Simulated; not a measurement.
**Run report: I, single-point calculation**

I (4 atoms in the cell), computed with DFT, r2SCAN, all-electron PAW with datasets made for the crystal, scalar-relativistic, no spin polarisation.

It belongs to a series of runs on one base structure; here: crystal datasets.

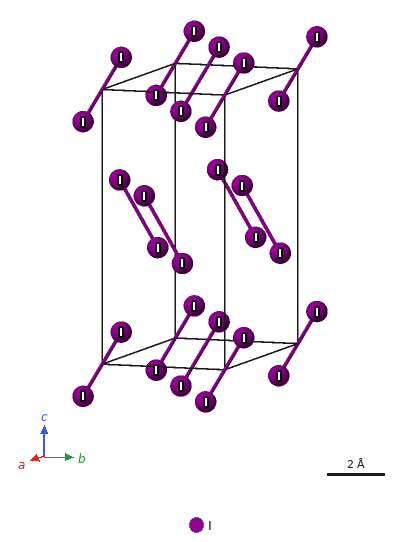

Fig. 1: The input geometry (ball-and-stick view of the cell 2 times as large as that of the calculation, set on its symmetry axes, seen slightly off an axis). Near neighbours in the crystal (not all of them lie inside the picture): I has 1 I at 2.77 Å.

Input file
```yaml
crystal:
  lattice:
    - [3.8686763558, -2.3163278688, 0.0]
    - [3.8686763558, 2.3163278688, 0.0]
    - [0.0, 0.0, 9.858741282]
  atoms:
    - { symbol: I, position: [0.8445353761, 0.1554646239, 0.120047768] }
    - { symbol: I, position: [0.6554646239, 0.3445353761, 0.620047768] }
    - { symbol: I, position: [0.1554646239, 0.8445353761, 0.879952232] }
    - { symbol: I, position: [0.3445353761, 0.6554646239, 0.379952232] }
kpoints:
  mp_grid: { grid: [9, 9, 4] }
scf:
  occupations: { method: fermi_dirac, width: 0.05 }
hamiltonian:
  xc: r2scan
  pseudopotentials: { kind: all_electron, datasets: crystal }
output:
  forces: true
  stress: true
  eigenvalues: true
```

Run on 4 threads of Intel Xeon (Granite Rapids), 64 GiB of memory available, shared host.

Launch command:
```bash
dft run input.yaml --threads 4 --pin off --max-ram 10240MiB --backend cpu --events-out ev --progress --plain --runs-dir out
```

What the program printed
```
hamiltonian.pseudopotentials.datasets: crystal makes datasets for this crystal and solves the spheres of its atoms anew in each pass: cutoff 260.0 eV, the density's 1820.0 eV; recipe fc972e15d5c0.33.16, for an error of 0.50 meV an atom under PBE, 2.0 meV for the cell; an energy difference from a run of another recipe may be off by several times the error for the cell, under r2SCAN by more, where some 0.1 meV an atom stays at smaller errors; I in spheres of 1.376 Å, 17 of its electrons in bands
Engine: dft, x86_64-unknown-linux-gnu
Pseudopotentials: kind: all_electron
Pseudopotential: I, paw, valence charge 17, recommended cutoff 260 eV (normal), crystal/all_electron/r2scan/scalar/gaussian/I, Koelling and Harmon's equation, gaussian nucleus
Functional definition: r2SCAN
  parameter k0 = 0.174
  parameter k1 = 0.065
  parameter a1 = 4.9479
  exchange = r2scan_x(k0 = k0, k1 = k1, a1 = a1)
  correlation = r2scan_c
Crystal: 4 atoms, lattice volume = 176.691 Å³
Basis set: ecut = 260 eV, 1669 PW (Γ), exchange–correlation on 96×96×216 points (27 copies of the dense FFT grid, shifted against one another)
Bands: 41, of which v1, the nominal top of the filled ones, is band 34 counted from 1 (33 counted from 0)
Symmetry: 8 space group operations
Space group: Cmce (ITA 64), of the structure as read, at distance tolerance 5.6e-5 Å
k-points: 75 of 324
Non-local potential: I, projectors of the file, l = 0: 1, l = 1: 1, l = 2: 2
PAW form: soft (Blöchl's): semilocal exchange-correlation on the pseudo side does not see the compensation charge
PAW one-centre angular grid: I, 590 points (default); XC on its mesh's 1859 points in the sphere
Initial density: superposition of atomic densities (neutral atoms: chi_scale 0, normalization atom)
Initial wavefunctions: pseudopotential atomic-orbital guess
Functional: x = r2scan, c = r2scan; τ floored in thin density (d = 2e-4 eV/Å³)
iter 1 solved again at ethr=1.03e-3 eV; its pass at ethr=1.00e-1 eV (dr2=7.02e-1 eV) is discarded
SCF iter   1: F=—  HF=-774672.156211 eV  |F-HF|=—  |Δ(HF+E_count)|=         —  Δρ=2.00e-2  dr2=7.06e-1  dr2_τ=1.01e-2  ethr=1.03e-3  ⟨swp⟩=7.0  Hψ=17212  notcnv=0
preconditioner: auto → Resta (q_TF=auto, 2.327 Å⁻¹)  ε∞=2.9  [insulator: Δε(μ)=1.401 eV  Ē_g=10.609 eV  σ=0.050 eV  W_gap=1.00  n_scr=36 (ndim 8)  ℏωp=14.8 eV  f_vac=0.110  D(μ)=0.00/eV (n_scr^D=0)  ε∞_Penn≈2.9]
SCF iter   2: F=—  HF=-774672.030758 eV  |F-HF|=—  |Δ(HF+E_count)|=   1.25e-1  Δρ=1.07e-2  dr2=2.12e-1  dr2_τ=1.77e-4  ethr=1.03e-3  ⟨swp⟩=2.9  Hψ=6247  notcnv=0  defer=28
iter 3 solved again at ethr=4.71e-6 eV; its pass at ethr=3.11e-4 eV (dr2=3.20e-3 eV) is discarded
SCF iter   3: F=—  HF=-774672.014104 eV  |F-HF|=—  |Δ(HF+E_count)|=   1.67e-2  Δρ=1.44e-3  dr2=3.16e-3  dr2_τ=4.44e-4  ethr=4.71e-6  ⟨swp⟩=2.4  Hψ=14317  notcnv=0  defer=20
SCF iter   4: F=—  HF=-774672.014674 eV  |F-HF|=—  |Δ(HF+E_count)|=   5.70e-4  Δρ=6.32e-4  dr2=8.37e-4  dr2_τ=4.13e-5  ethr=4.64e-6  ⟨swp⟩=3.2  Hψ=6918  notcnv=0  defer=12
SCF iter   5: F=—  HF=-774672.014644 eV  |F-HF|=—  |Δ(HF+E_count)|=   3.01e-5  Δρ=3.39e-4  dr2=2.32e-4  dr2_τ=9.68e-6  ethr=1.23e-6  ⟨swp⟩=3.1  Hψ=7028  notcnv=0  defer=10
SCF iter   6: F=—  HF=-774672.014510 eV  |F-HF|=—  |Δ(HF+E_count)|=   1.35e-4  Δρ=7.14e-5  dr2=5.50e-6  dr2_τ=1.16e-6  ethr=3.41e-7  ⟨swp⟩=3.1  Hψ=7493  notcnv=0  defer=9
SCF iter   7: F=—  HF=-774672.014437 eV  |F-HF|=—  |Δ(HF+E_count)|=   7.25e-5  Δρ=4.15e-5  dr2=1.83e-6  dr2_τ=1.11e-8  ethr=8.08e-9  ⟨swp⟩=4.1  Hψ=7688  notcnv=0  defer=6
SCF iter   8: F=—  HF=-774672.014439 eV  |F-HF|=—  |Δ(HF+E_count)|=   2.21e-6  Δρ=9.61e-6  dr2=1.58e-7  dr2_τ=1.73e-9  ethr=2.69e-9  ⟨swp⟩=3.1  Hψ=6719  notcnv=0  defer=6
SCF iter   9: F=-774672.014439 eV  HF=-774672.014439 eV  |F-HF|=1.20e-8  |Δ(HF+E_count)|=   1.08e-7  Δρ=3.76e-6  dr2=2.97e-8  dr2_τ=5.94e-10  ethr=2.32e-10  ⟨swp⟩=3.1  Hψ=6699  notcnv=0  defer=5
SCF 1 converged in 9 iterations: F = -774672.014439 eV  dr2 = 2.97e-8
  Residual-converged pass: ⟨swp⟩=3.0  Hψ=6630  notcnv=0  max |occ|·‖R‖ = 6.6e-6 eV (tolerance 6.7e-6 eV)  dr2=3.00e-8  dr2_τ=5.81e-10  dr2_onsite=4.37e-8  max |Δocc| = 9.6e-11
  greatest PAW one-centre occupation: 1.008 electrons in one spin orbital (limit 2), on the I atom at site 1 (counted from 0), in its partial waves of l = 2
```

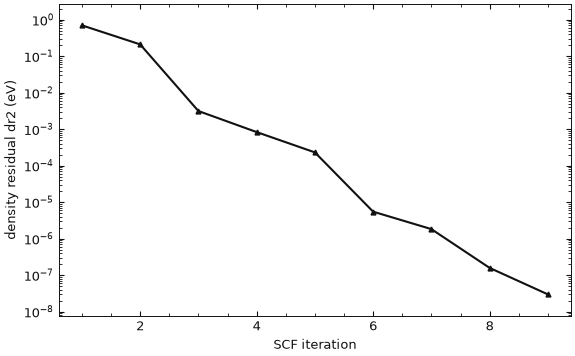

Fig. 2: Convergence of the self-consistent field: density residual dr2 against the SCF iteration. The residual falls at every step.

```
SCF converged after 9 iterations
Free energy (F): -774672.014439 eV
Harris-Foulkes:  -774672.014439 eV  (|F-HF|=1.20e-8)
Internal energy: -774672.014439 eV  (E = F + TS)
E sigma→0 (E₀):  -774672.014439 eV
Entropy (-TS):   -0.000000 eV (-0.000 meV/atom)
Past the cutoff: the bands carry plane waves up to 2.50 times it, of which those up to 1.5 times it add -0.000514 eV an atom, each by itself; the spheres take 0.000305 eV an atom off the energy for waves past 2.50 times it
Past the cutoffs: a stress includes 0.0005 GPa for waves and charges beyond them, in addition to the slope of what the spheres take
In the spheres:  the bands' charges fall short by 9.4e-7 e at most (sound up to 1e-3)
Fermi energy:    6.259185 eV
--- Per-component energies (eV) ---
  E_band       = -1578.741532
  E_kinetic    = 568.033555
  E_local      = -7495.566455  (includes V_loc(G=0)·N_el)
  E_nonlocal   = -1077.075062
  E_hartree    = 3426.047594
  E_xc         = -412.662883
  E_vxc        = -580.193628  (∫ρ·V_xc dr)
  E_paw        = -784304.742750  (= ΣΔE_a)
  E_vpaw       = -21066.080411  (= ΣTr[D̂ρ^β])
  E_vtau       = 30.738989  (kinetic-family band-sum trace: ∫τ·v_τ [+ j·A + Jᵃ·Aᵃ] dr)
  E_ewald      = -6565.358944
  E_smearing   = -0.000000  (= −TS)
  E_closure    = 21189.310505  (closes the sum)
  Σ components = -774672.014439   (vs F -774672.014439, Δ=0.00e0)
  The terms above E_closure are by the made datasets' own strengths, without shells solved beside the bands.
--- Forces (eV/Å), atoms counted from 1 ---
  atom   1  I     -0.00000000    -0.00514034    -0.01026158
  atom   2  I      0.00000000     0.00514034    -0.01026158
  atom   3  I      0.00000000     0.00514034     0.01026158
  atom   4  I     -0.00000000    -0.00514034     0.01026158
  max |Σ_I F_I| component: 3.47e-18 eV/Å
--- Stress (GPa, compression-positive) ---
        0.007952       0.000000       0.000000
        0.000000       0.002245       0.000000
        0.000000       0.000000      -0.016805
  P = ⅓ Tr σ = -0.0022 GPa (-0.022 kbar)
--- Band table (eV; the first three rows and the last of 75) ---
  k-point 0: bands = ["-40.1578", "-40.1524", "-40.0704", "-40.0654", "-40.0574", "-40.0527", "-40.0330", "-40.0289", "-40.0008", "-40.0001", "-39.9766", "-39.9758", "-39.7499", "-39.7494", "-39.7486", "-39.7479", "-39.7475", "-39.7474", "-39.7453", "-39.7440", "-8.1967", "-7.5648", "-6.4068", "-5.2182", "1.0545", "2.5514", "3.8012", "4.0537", "4.0976", "4.3863", "4.4535", "5.0663", "5.2579", "5.6482", "6.9865", "7.8680", "11.2860"]
  k-point 1: bands = ["-40.1571", "-40.1533", "-40.0696", "-40.0660", "-40.0569", "-40.0536", "-40.0323", "-40.0294", "-40.0007", "-40.0002", "-39.9765", "-39.9760", "-39.7498", "-39.7495", "-39.7484", "-39.7478", "-39.7477", "-39.7474", "-39.7450", "-39.7441", "-8.1338", "-7.7107", "-6.1891", "-5.3742", "1.2465", "2.2689", "3.8762", "4.1374", "4.1859", "4.3822", "4.3959", "4.9666", "5.3347", "5.6037", "7.0412", "7.6649", "11.4298"]
  k-point 2: bands = ["-40.1552", "-40.1552", "-40.0677", "-40.0677", "-40.0554", "-40.0554", "-40.0308", "-40.0308", "-40.0004", "-40.0004", "-39.9762", "-39.9762", "-39.7496", "-39.7496", "-39.7481", "-39.7481", "-39.7476", "-39.7476", "-39.7445", "-39.7445", "-7.9557", "-7.9557", "-5.7585", "-5.7585", "1.7243", "1.7243", "4.0602", "4.0602", "4.2459", "4.2459", "4.6979", "4.6979", "5.4835", "5.4835", "7.2834", "7.2834", "11.6879"]
  k-point 74: bands = ["-40.1551", "-40.1551", "-40.0677", "-40.0677", "-40.0553", "-40.0553", "-40.0308", "-40.0308", "-40.0004", "-40.0004", "-39.9762", "-39.9762", "-39.7495", "-39.7495", "-39.7480", "-39.7480", "-39.7475", "-39.7475", "-39.7446", "-39.7446", "-7.7221", "-7.7221", "-5.6581", "-5.6581", "1.6651", "1.6651", "2.5140", "2.5140", "3.7423", "3.7423", "4.5029", "4.5029", "4.6616", "4.6616", "7.2869", "7.2869", "12.3319"]
```

Results in brief

- outcome: converged
- space group (tolerance 0.01 Å): Cmce (64)
- electrons in bands (core shells apart): 68
- free energy: −774672.0144 eV
- Fermi energy: 6.259 eV
- pressure: 0.00 GPa
- largest force (length of the vector): 0.011 eV/Å
- wall time: 21 s (CPU time 76 s)
- peak memory: 1.6 GiB
